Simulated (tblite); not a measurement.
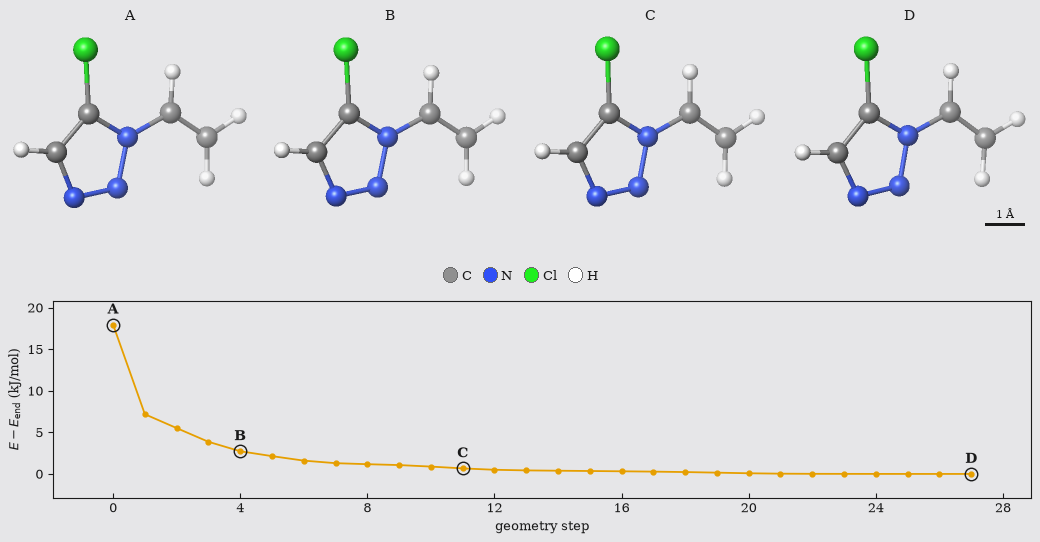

Frames of a relaxation of C$_{4}$H$_{4}$ClN$_{3}$, marked on the history of the run. Style: ball-and-stick. Shown at a tilt.

Method: GFN2-xTB geometry optimisation, gas phase (tblite). 

> What happens along the run?

The largest move after the best rigid fit is that of an H atom, 0.15 Å. Largest moves by element: H 0.15 Å, N 0.12 Å, C 0.06 Å, Cl 0.03 Å. Among the contacts that change: N–N 1.327 → 1.274 Å, C–N 1.419 → 1.392 Å, C–N 1.386 → 1.365 Å, N–N 1.356 → 1.335 Å. Bond angles that change, for instance: C–C–H 119.7° → 124.1°, N–N–C 107.2° → 109.8°, C–C–H 123.2° → 120.6°. After 27 geometry steps the energy has fallen by 18.0 kJ/mol. Cost: 0.17 s on 1 thread of Arm Neoverse V1, with other jobs on the host. From step 0 to 4: an N atom moves most (0.07 Å), energy −15.2 kJ/mol. From step 4 to 11: an H atom moves most (0.06 Å), energy −2.06 kJ/mol. From step 11 to 27: an H atom moves most (0.07 Å), energy −0.67 kJ/mol.

```json
{"step": "0", "E − E(0), kJ/mol": "0.00"}
{"step": "1", "E − E(0), kJ/mol": "-10.78"}
{"step": "2", "E − E(0), kJ/mol": "-12.44"}
{"step": "3", "E − E(0), kJ/mol": "-14.09"}
{"step": "4", "E − E(0), kJ/mol": "-15.23"}
{"step": "5", "E − E(0), kJ/mol": "-15.82"}
{"step": "6", "E − E(0), kJ/mol": "-16.36"}
{"step": "7", "E − E(0), kJ/mol": "-16.66"}
{"step": "8", "E − E(0), kJ/mol": "-16.79"}
{"step": "9", "E − E(0), kJ/mol": "-16.89"}
{"step": "10", "E − E(0), kJ/mol": "-17.07"}
{"step": "11", "E − E(0), kJ/mol": "-17.29"}
{"step": "12", "E − E(0), kJ/mol": "-17.46"}
{"step": "13", "E − E(0), kJ/mol": "-17.53"}
{"step": "14", "E − E(0), kJ/mol": "-17.57"}
{"step": "15", "E − E(0), kJ/mol": "-17.61"}
{"step": "16", "E − E(0), kJ/mol": "-17.64"}
{"step": "17", "E − E(0), kJ/mol": "-17.68"}
{"step": "18", "E − E(0), kJ/mol": "-17.73"}
{"step": "19", "E − E(0), kJ/mol": "-17.80"}
{"step": "20", "E − E(0), kJ/mol": "-17.88"}
{"step": "21", "E − E(0), kJ/mol": "-17.93"}
{"step": "22", "E − E(0), kJ/mol": "-17.95"}
{"step": "23", "E − E(0), kJ/mol": "-17.95"}
{"step": "24", "E − E(0), kJ/mol": "-17.95"}
{"step": "25", "E − E(0), kJ/mol": "-17.96"}
{"step": "26", "E − E(0), kJ/mol": "-17.96"}
{"step": "27", "E − E(0), kJ/mol": "-17.96"}
```
